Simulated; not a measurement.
Run report: C₂H₉BO, molecular dynamics (part 1 of 3)

C₂H₉BO, computed with RKS PBE-D4/6-31G*.

It belongs to a series of runs on one base structure; here: dynamics from the highest image of the converged band.

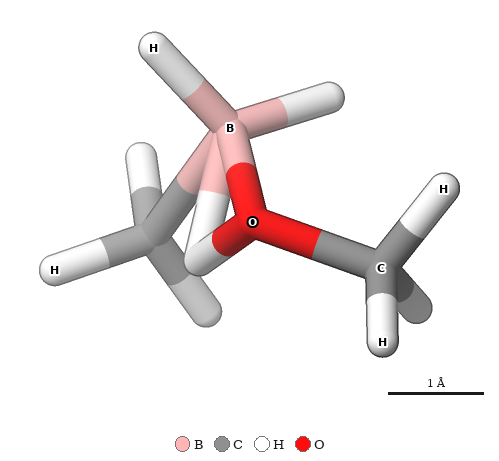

*The structure as given in the input (stick view, seen at a tilt).*

Input file:
```yaml
crystal:
  periodic: [false, false, false]
  atoms:
    - { symbol: B, position_ang: [0.20067, -0.376285, 0.157355] }
    - { symbol: C, position_ang: [-0.126272, -0.03066, 1.880086] }
    - { symbol: H, position_ang: [-1.114478, -0.252275, 2.320138] }
    - { symbol: H, position_ang: [0.664942, -0.166662, 2.637715] }
    - { symbol: H, position_ang: [-0.13152, 1.045323, 1.633807] }
    - { symbol: H, position_ang: [1.27695, 0.099488, -0.108738] }
    - { symbol: H, position_ang: [-0.775831, -0.026374, -0.46498] }
    - { symbol: O, position_ang: [0.316259, -1.960081, 0.246367] }
    - { symbol: C, position_ang: [-0.836087, -2.666985, -0.231538] }
    - { symbol: H, position_ang: [-0.708727, -3.73423, 0.013054] }
    - { symbol: H, position_ang: [-1.770965, -2.292965, 0.228672] }
    - { symbol: H, position_ang: [-0.913607, -2.543808, -1.325595] }
    - { symbol: H, position_ang: [0.070266, -1.272183, 1.276959] }
basis:
  gaussian: { orbitals: "6-31G*" }
hamiltonian:
  xc: pbe
  dispersion: d4
md:
  timestep: 0.5
  n_steps: 200
  ensemble: nve
  temperature: 100.0
  initial_velocities: maxwell_boltzmann
  seed: 11182
```

Launch command:
```bash
dft run input.yaml --threads 1 --pin off --max-ram 2048MiB --backend cpu --events-out ev --progress --plain --runs-dir out
```

The program's output:
```
Engine: dft, aarch64-unknown-linux-gnu
Functional definition: PBE
  parameter kappa = 0.804
  parameter beta = 0.06672455060314922
  exchange = pbe_x(kappa = kappa, mu = beta*pi^2/3)
  correlation = pbe_c(beta = beta)
1022 factors; their error is unknown
mean field evaluation 1: about -4928.4946 eV, gradient 5.6e1 eV
mean field evaluation 2: about -4921.5032 eV, gradient 7.8e1 eV
mean field evaluation 4: about -4935.7239 eV, gradient 5.6e0 eV
mean field evaluation 8: about -4935.7821 eV, gradient 6.8e-2 eV
mean field evaluation 16: about -4935.7164 eV, gradient 5.1e-5 eV
mean field -4935.71639980 eV, -181.3842321439 hartree, gradient 5.1e-5 eV, S^2 0.000000; 0 other end points of the search recorded, 0 dependent functions left out
the calculation of the forces begins
reference -4935.71642337 eV, -181.3842330102 hartree; 17, 17 occupied and 61, 61 virtual orbitals, 1022 factors
md step     0: t =     0.00 fs  T =   100.0 K  F+E_penalty+E_count = -4935.90446476 eV  E_kin = 0.142186 eV  conserved = -4935.76227877 eV  (26 SCF iters)
these checks for a lower state are left out or cut short: starts, cluster_reference, orbital_swaps, neighbouring_geometries, increment
1022 factors; their error is unknown
mean field -4935.71163469 eV, -181.3840570294 hartree, gradient 2.2e-5 eV, S^2 0.000000; 0 other end points of the search recorded, 0 dependent functions left out
the calculation of the forces begins
reference -4935.71165832 eV, -181.3840578977 hartree; 17, 17 occupied and 61, 61 virtual orbitals, 1022 factors
md step     1: t =     0.50 fs  T =    96.7 K  F+E_penalty+E_count = -4935.89969515 eV  E_kin = 0.137507 eV  conserved = -4935.76218766 eV  (30 SCF iters)
[... from here on the SCF iterations and repeated set-up lines of each step are left out, up to the last step ...]
md step     2: t =     1.00 fs  T =    87.7 K  F+E_penalty+E_count = -4935.88667303 eV  E_kin = 0.124701 eV  conserved = -4935.76197166 eV  (30 SCF iters)
md step     3: t =     1.50 fs  T =    75.3 K  F+E_penalty+E_count = -4935.86874735 eV  E_kin = 0.107052 eV  conserved = -4935.76169522 eV  (30 SCF iters)
md step     4: t =     2.00 fs  T =    62.5 K  F+E_penalty+E_count = -4935.85023381 eV  E_kin = 0.088797 eV  conserved = -4935.76143669 eV  (30 SCF iters)
md step     5: t =     2.50 fs  T =    52.0 K  F+E_penalty+E_count = -4935.83518182 eV  E_kin = 0.073916 eV  conserved = -4935.76126565 eV  (30 SCF iters)
md step     6: t =     3.00 fs  T =    45.8 K  F+E_penalty+E_count = -4935.82628300 eV  E_kin = 0.065062 eV  conserved = -4935.76122075 eV  (30 SCF iters)
md step     7: t =     3.50 fs  T =    44.3 K  F+E_penalty+E_count = -4935.82425837 eV  E_kin = 0.062959 eV  conserved = -4935.76129910 eV  (30 SCF iters)
md step     8: t =     4.00 fs  T =    46.7 K  F+E_penalty+E_count = -4935.82789397 eV  E_kin = 0.066433 eV  conserved = -4935.76146128 eV  (30 SCF iters)
md step     9: t =     4.50 fs  T =    51.3 K  F+E_penalty+E_count = -4935.83465346 eV  E_kin = 0.073006 eV  conserved = -4935.76164738 eV  (30 SCF iters)
md step    10: t =     5.00 fs  T =    56.1 K  F+E_penalty+E_count = -4935.84161644 eV  E_kin = 0.079819 eV  conserved = -4935.76179756 eV  (30 SCF iters)
md step    11: t =     5.50 fs  T =    59.5 K  F+E_penalty+E_count = -4935.84643944 eV  E_kin = 0.084575 eV  conserved = -4935.76186432 eV  (30 SCF iters)
md step    12: t =     6.00 fs  T =    60.7 K  F+E_penalty+E_count = -4935.84811245 eV  E_kin = 0.086290 eV  conserved = -4935.76182278 eV  (30 SCF iters)
md step    13: t =     6.50 fs  T =    60.3 K  F+E_penalty+E_count = -4935.84734734 eV  E_kin = 0.085669 eV  conserved = -4935.76167835 eV  (30 SCF iters)
md step    14: t =     7.00 fs  T =    59.8 K  F+E_penalty+E_count = -4935.84647857 eV  E_kin = 0.085007 eV  conserved = -4935.76147111 eV  (30 SCF iters)
md step    15: t =     7.50 fs  T =    61.6 K  F+E_penalty+E_count = -4935.84881748 eV  E_kin = 0.087547 eV  conserved = -4935.76127094 eV  (30 SCF iters)
md step    16: t =     8.00 fs  T =    67.8 K  F+E_penalty+E_count = -4935.85755531 eV  E_kin = 0.096398 eV  conserved = -4935.76115742 eV  (30 SCF iters)
md step    17: t =     8.50 fs  T =    79.7 K  F+E_penalty+E_count = -4935.87454192 eV  E_kin = 0.113355 eV  conserved = -4935.76118716 eV  (28 SCF iters)
md step    18: t =     9.00 fs  T =    97.1 K  F+E_penalty+E_count = -4935.89943236 eV  E_kin = 0.138065 eV  conserved = -4935.76136713 eV  (29 SCF iters)
md step    19: t =     9.50 fs  T =   118.1 K  F+E_penalty+E_count = -4935.92960683 eV  E_kin = 0.167958 eV  conserved = -4935.76164888 eV  (29 SCF iters)
md step    20: t =    10.00 fs  T =   140.0 K  F+E_penalty+E_count = -4935.96094336 eV  E_kin = 0.198995 eV  conserved = -4935.76194806 eV  (29 SCF iters)
md step    21: t =    10.50 fs  T =   159.6 K  F+E_penalty+E_count = -4935.98914924 eV  E_kin = 0.226975 eV  conserved = -4935.76217400 eV  (29 SCF iters)
md step    22: t =    11.00 fs  T =   175.1 K  F+E_penalty+E_count = -4936.01119329 eV  E_kin = 0.248941 eV  conserved = -4935.76225225 eV  (29 SCF iters)
md step    23: t =    11.50 fs  T =   185.9 K  F+E_penalty+E_count = -4936.02646160 eV  E_kin = 0.264324 eV  conserved = -4935.76213727 eV  (29 SCF iters)
md step    24: t =    12.00 fs  T =   193.8 K  F+E_penalty+E_count = -4936.03740098 eV  E_kin = 0.275574 eV  conserved = -4935.76182685 eV  (28 SCF iters)
md step    25: t =    12.50 fs  T =   202.6 K  F+E_penalty+E_count = -4936.04941708 eV  E_kin = 0.288021 eV  conserved = -4935.76139626 eV  (29 SCF iters, 3 dispersion substeps)
md step    26: t =    13.00 fs  T =   217.1 K  F+E_penalty+E_count = -4936.06963601 eV  E_kin = 0.308635 eV  conserved = -4935.76100053 eV  (29 SCF iters, 3 dispersion substeps)
md step    27: t =    13.50 fs  T =   241.5 K  F+E_penalty+E_count = -4936.10420890 eV  E_kin = 0.343355 eV  conserved = -4935.76085432 eV  (29 SCF iters, 3 dispersion substeps)
md step    28: t =    14.00 fs  T =   277.0 K  F+E_penalty+E_count = -4936.15500452 eV  E_kin = 0.393911 eV  conserved = -4935.76109336 eV  (29 SCF iters, 3 dispersion substeps)
md step    29: t =    14.50 fs  T =   321.0 K  F+E_penalty+E_count = -4936.21814214 eV  E_kin = 0.456474 eV  conserved = -4935.76166822 eV  (28 SCF iters, 3 dispersion substeps)
md step    30: t =    15.00 fs  T =   367.6 K  F+E_penalty+E_count = -4936.28497072 eV  E_kin = 0.522615 eV  conserved = -4935.76235606 eV  (28 SCF iters, 3 dispersion substeps)
md step    31: t =    15.50 fs  T =   409.6 K  F+E_penalty+E_count = -4936.34522708 eV  E_kin = 0.582339 eV  conserved = -4935.76288833 eV  (28 SCF iters, 3 dispersion substeps)
md step    32: t =    16.00 fs  T =   441.6 K  F+E_penalty+E_count = -4936.39103616 eV  E_kin = 0.627937 eV  conserved = -4935.76309953 eV  (29 SCF iters, 3 dispersion substeps)
md step    33: t =    16.50 fs  T =   461.7 K  F+E_penalty+E_count = -4936.41949412 eV  E_kin = 0.656521 eV  conserved = -4935.76297302 eV  (29 SCF iters, 3 dispersion substeps)
md step    34: t =    17.00 fs  T =   471.5 K  F+E_penalty+E_count = -4936.43300472 eV  E_kin = 0.670408 eV  conserved = -4935.76259665 eV  (28 SCF iters, 3 dispersion substeps)
md step    35: t =    17.50 fs  T =   475.3 K  F+E_penalty+E_count = -4936.43794114 eV  E_kin = 0.675836 eV  conserved = -4935.76210540 eV  (28 SCF iters, 3 dispersion substeps)
md step    36: t =    18.00 fs  T =   478.8 K  F+E_penalty+E_count = -4936.44250067 eV  E_kin = 0.680855 eV  conserved = -4935.76164599 eV  (28 SCF iters, 3 dispersion substeps)
md step    37: t =    18.50 fs  T =   487.4 K  F+E_penalty+E_count = -4936.45434426 eV  E_kin = 0.692992 eV  conserved = -4935.76135246 eV  (27 SCF iters, 3 dispersion substeps)
md step    38: t =    19.00 fs  T =   504.3 K  F+E_penalty+E_count = -4936.47843225 eV  E_kin = 0.717111 eV  conserved = -4935.76132132 eV  (29 SCF iters, 3 dispersion substeps)
md step    39: t =    19.50 fs  T =   530.2 K  F+E_penalty+E_count = -4936.51547174 eV  E_kin = 0.753888 eV  conserved = -4935.76158414 eV  (29 SCF iters, 3 dispersion substeps)
md step    40: t =    20.00 fs  T =   562.2 K  F+E_penalty+E_count = -4936.56139574 eV  E_kin = 0.799305 eV  conserved = -4935.76209065 eV  (28 SCF iters, 3 dispersion substeps)
md step    41: t =    20.50 fs  T =   594.6 K  F+E_penalty+E_count = -4936.60814941 eV  E_kin = 0.845443 eV  conserved = -4935.76270690 eV  (29 SCF iters, 3 dispersion substeps)
md step    42: t =    21.00 fs  T =   620.7 K  F+E_penalty+E_count = -4936.64580087 eV  E_kin = 0.882566 eV  conserved = -4935.76323507 eV  (29 SCF iters, 3 dispersion substeps)
md step    43: t =    21.50 fs  T =   634.5 K  F+E_penalty+E_count = -4936.66563693 eV  E_kin = 0.902174 eV  conserved = -4935.76346276 eV  (28 SCF iters, 3 dispersion substeps)
md step    44: t =    22.00 fs  T =   633.1 K  F+E_penalty+E_count = -4936.66344160 eV  E_kin = 0.900190 eV  conserved = -4935.76325196 eV  (29 SCF iters, 3 dispersion substeps)
md step    45: t =    22.50 fs  T =   618.2 K  F+E_penalty+E_count = -4936.64158088 eV  E_kin = 0.878929 eV  conserved = -4935.76265212 eV  (29 SCF iters, 3 dispersion substeps)
md step    46: t =    23.00 fs  T =   595.2 K  F+E_penalty+E_count = -4936.60828253 eV  E_kin = 0.846342 eV  conserved = -4935.76194069 eV  (28 SCF iters, 3 dispersion substeps)
md step    47: t =    23.50 fs  T =   571.2 K  F+E_penalty+E_count = -4936.57362976 eV  E_kin = 0.812147 eV  conserved = -4935.76148236 eV  (29 SCF iters, 3 dispersion substeps)
md step    48: t =    24.00 fs  T =   550.6 K  F+E_penalty+E_count = -4936.54434356 eV  E_kin = 0.782879 eV  conserved = -4935.76146417 eV  (28 SCF iters, 3 dispersion substeps)
md step    49: t =    24.50 fs  T =   534.0 K  F+E_penalty+E_count = -4936.52103398 eV  E_kin = 0.759263 eV  conserved = -4935.76177147 eV  (28 SCF iters, 3 dispersion substeps)
md step    50: t =    25.00 fs  T =   518.7 K  F+E_penalty+E_count = -4936.49967715 eV  E_kin = 0.737545 eV  conserved = -4935.76213228 eV  (28 SCF iters, 3 dispersion substeps)
md step    51: t =    25.50 fs  T =   501.5 K  F+E_penalty+E_count = -4936.47542593 eV  E_kin = 0.713086 eV  conserved = -4935.76233973 eV  (29 SCF iters, 3 dispersion substeps)
md step    52: t =    26.00 fs  T =   480.6 K  F+E_penalty+E_count = -4936.44563252 eV  E_kin = 0.683290 eV  conserved = -4935.76234230 eV  (28 SCF iters, 3 dispersion substeps)
md step    53: t =    26.50 fs  T =   456.1 K  F+E_penalty+E_count = -4936.41068835 eV  E_kin = 0.648494 eV  conserved = -4935.76219393 eV  (29 SCF iters, 3 dispersion substeps)
md step    54: t =    27.00 fs  T =   429.9 K  F+E_penalty+E_count = -4936.37327936 eV  E_kin = 0.611306 eV  conserved = -4935.76197306 eV  (28 SCF iters, 3 dispersion substeps)
md step    55: t =    27.50 fs  T =   404.7 K  F+E_penalty+E_count = -4936.33718745 eV  E_kin = 0.575444 eV  conserved = -4935.76174394 eV  (29 SCF iters, 3 dispersion substeps)
md step    56: t =    28.00 fs  T =   383.1 K  F+E_penalty+E_count = -4936.30624999 eV  E_kin = 0.544694 eV  conserved = -4935.76155558 eV  (26 SCF iters, 3 dispersion substeps)
md step    57: t =    28.50 fs  T =   367.2 K  F+E_penalty+E_count = -4936.28353277 eV  E_kin = 0.522079 eV  conserved = -4935.76145378 eV  (28 SCF iters, 3 dispersion substeps)
md step    58: t =    29.00 fs  T =   358.0 K  F+E_penalty+E_count = -4936.27057803 eV  E_kin = 0.509095 eV  conserved = -4935.76148273 eV  (28 SCF iters, 3 dispersion substeps)
md step    59: t =    29.50 fs  T =   355.2 K  F+E_penalty+E_count = -4936.26673083 eV  E_kin = 0.505064 eV  conserved = -4935.76166641 eV  (28 SCF iters, 3 dispersion substeps)
md step    60: t =    30.00 fs  T =   356.5 K  F+E_penalty+E_count = -4936.26883344 eV  E_kin = 0.506858 eV  conserved = -4935.76197500 eV  (28 SCF iters, 3 dispersion substeps)
md step    61: t =    30.50 fs  T =   358.3 K  F+E_penalty+E_count = -4936.27178283 eV  E_kin = 0.509485 eV  conserved = -4935.76229814 eV  (28 SCF iters, 3 dispersion substeps)
md step    62: t =    31.00 fs  T =   357.2 K  F+E_penalty+E_count = -4936.27029426 eV  E_kin = 0.507828 eV  conserved = -4935.76246647 eV  (28 SCF iters, 3 dispersion substeps)
md step    63: t =    31.50 fs  T =   351.0 K  F+E_penalty+E_count = -4936.26146689 eV  E_kin = 0.499114 eV  conserved = -4935.76235240 eV  (28 SCF iters, 3 dispersion substeps)
md step    64: t =    32.00 fs  T =   340.8 K  F+E_penalty+E_count = -4936.24662220 eV  E_kin = 0.484615 eV  conserved = -4935.76200702 eV  (28 SCF iters, 3 dispersion substeps)
md step    65: t =    32.50 fs  T =   329.7 K  F+E_penalty+E_count = -4936.23049384 eV  E_kin = 0.468809 eV  conserved = -4935.76168511 eV  (28 SCF iters, 3 dispersion substeps)
md step    66: t =    33.00 fs  T =   320.6 K  F+E_penalty+E_count = -4936.21755895 eV  E_kin = 0.455912 eV  conserved = -4935.76164662 eV  (29 SCF iters, 3 dispersion substeps)
md step    67: t =    33.50 fs  T =   314.0 K  F+E_penalty+E_count = -4936.20836181 eV  E_kin = 0.446462 eV  conserved = -4935.76190022 eV  (29 SCF iters, 3 dispersion substeps)
md step    68: t =    34.00 fs  T =   307.5 K  F+E_penalty+E_count = -4936.19936275 eV  E_kin = 0.437164 eV  conserved = -4935.76219894 eV  (29 SCF iters, 3 dispersion substeps)
md step    69: t =    34.50 fs  T =   298.3 K  F+E_penalty+E_count = -4936.18639723 eV  E_kin = 0.424107 eV  conserved = -4935.76229034 eV  (29 SCF iters, 3 dispersion substeps)
md step    70: t =    35.00 fs  T =   285.7 K  F+E_penalty+E_count = -4936.16830663 eV  E_kin = 0.406188 eV  conserved = -4935.76211847 eV  (29 SCF iters, 3 dispersion substeps)
md step    71: t =    35.50 fs  T =   271.5 K  F+E_penalty+E_count = -4936.14783774 eV  E_kin = 0.386033 eV  conserved = -4935.76180434 eV  (29 SCF iters, 3 dispersion substeps)
md step    72: t =    36.00 fs  T =   259.1 K  F+E_penalty+E_count = -4936.12992870 eV  E_kin = 0.368418 eV  conserved = -4935.76151113 eV  (29 SCF iters, 3 dispersion substeps)
md step    73: t =    36.50 fs  T =   251.7 K  F+E_penalty+E_count = -4936.11925068 eV  E_kin = 0.357904 eV  conserved = -4935.76134634 eV  (29 SCF iters, 3 dispersion substeps)
md step    74: t =    37.00 fs  T =   251.2 K  F+E_penalty+E_count = -4936.11849401 eV  E_kin = 0.357151 eV  conserved = -4935.76134269 eV  (29 SCF iters, 3 dispersion substeps)
md step    75: t =    37.50 fs  T =   257.6 K  F+E_penalty+E_count = -4936.12777372 eV  E_kin = 0.366289 eV  conserved = -4935.76148428 eV  (27 SCF iters, 3 dispersion substeps)
md step    76: t =    38.00 fs  T =   269.4 K  F+E_penalty+E_count = -4936.14483105 eV  E_kin = 0.383098 eV  conserved = -4935.76173333 eV  (29 SCF iters, 3 dispersion substeps)
md step    77: t =    38.50 fs  T =   283.9 K  F+E_penalty+E_count = -4936.16564432 eV  E_kin = 0.403607 eV  conserved = -4935.76203736 eV  (29 SCF iters, 3 dispersion substeps)
md step    78: t =    39.00 fs  T =   297.5 K  F+E_penalty+E_count = -4936.18532949 eV  E_kin = 0.423012 eV  conserved = -4935.76231769 eV  (29 SCF iters, 3 dispersion substeps)
md step    79: t =    39.50 fs  T =   307.4 K  F+E_penalty+E_count = -4936.19946709 eV  E_kin = 0.437009 eV  conserved = -4935.76245817 eV  (29 SCF iters, 3 dispersion substeps)
md step    80: t =    40.00 fs  T =   312.0 K  F+E_penalty+E_count = -4936.20593600 eV  E_kin = 0.443601 eV  conserved = -4935.76233507 eV  (29 SCF iters, 3 dispersion substeps)
md step    81: t =    40.50 fs  T =   312.8 K  F+E_penalty+E_count = -4936.20672329 eV  E_kin = 0.444808 eV  conserved = -4935.76191526 eV  (29 SCF iters, 3 dispersion substeps)
md step    82: t =    41.00 fs  T =   314.3 K  F+E_penalty+E_count = -4936.20822141 eV  E_kin = 0.446843 eV  conserved = -4935.76137808 eV  (29 SCF iters, 3 dispersion substeps)
md step    83: t =    41.50 fs  T =   321.6 K  F+E_penalty+E_count = -4936.21836944 eV  E_kin = 0.457274 eV  conserved = -4935.76109584 eV  (29 SCF iters, 3 dispersion substeps)
md step    84: t =    42.00 fs  T =   337.5 K  F+E_penalty+E_count = -4936.24117513 eV  E_kin = 0.479815 eV  conserved = -4935.76136032 eV  (29 SCF iters, 3 dispersion substeps)
md step    85: t =    42.50 fs  T =   359.0 K  F+E_penalty+E_count = -4936.27259419 eV  E_kin = 0.510511 eV  conserved = -4935.76208358 eV  (29 SCF iters, 3 dispersion substeps)
md step    86: t =    43.00 fs  T =   379.1 K  F+E_penalty+E_count = -4936.30188018 eV  E_kin = 0.539035 eV  conserved = -4935.76284545 eV  (29 SCF iters, 3 dispersion substeps)
md step    87: t =    43.50 fs  T =   390.0 K  F+E_penalty+E_count = -4936.31770166 eV  E_kin = 0.554456 eV  conserved = -4935.76324516 eV  (29 SCF iters, 3 dispersion substeps)
md step    88: t =    44.00 fs  T =   387.5 K  F+E_penalty+E_count = -4936.31410745 eV  E_kin = 0.550951 eV  conserved = -4935.76315627 eV  (29 SCF iters, 3 dispersion substeps)
md step    89: t =    44.50 fs  T =   372.7 K  F+E_penalty+E_count = -4936.29258604 eV  E_kin = 0.529883 eV  conserved = -4935.76270337 eV  (28 SCF iters, 3 dispersion substeps)
```

Timing: the PBE-D4/6-31G* dynamics run behind this (13 atoms in its input) needed 7 min (wall time) on one thread of Arm Neoverse V2, with a peak memory of 0.12 GiB. The host was shared, and the program was a development build.
